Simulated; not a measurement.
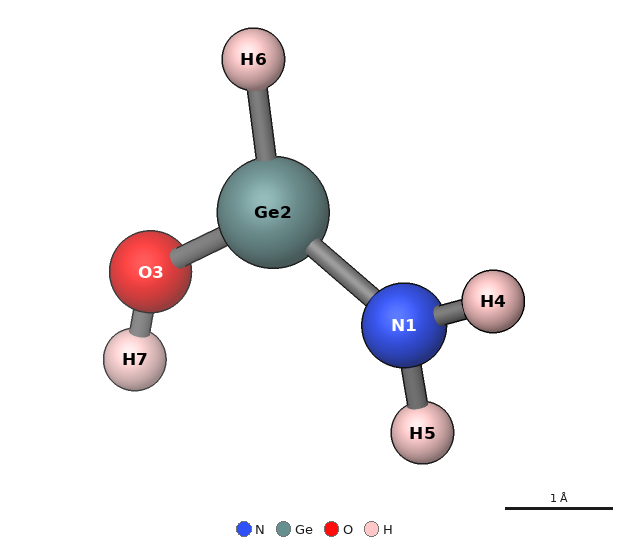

Source: calculation with the program.

Orthographic view. Atoms fade into the background with distance from the viewer. State: charge +1, singlet. Geometry: atoms displaced at random (about 0.05 Å) from a stationary point of GFN2-xTB.

Write a Z-matrix (Å, degrees) in the order of the atom numbers, with these reference atoms: 2 to 1; 3 to 2, 1; 4 to 1, 2, 3; 5 to 1, 4, 2; 6 to 2, 3, 1; 7 to 3, 2, 6.

```
N  
Ge   1   1.732
O    2   1.700   1   120.6
H    1   0.993   2   129.0   3   165.3
H    1   1.101   4   105.1   2   159.6
H    2   1.487   3   112.4   1   179.1
H    3   0.926   2   133.0   6  -179.9
```

The CCSD(T)/def2-TZVPP run behind this (7 atoms in its input) needed 2 min on 4 threads (processor not recorded). The program was a development build.
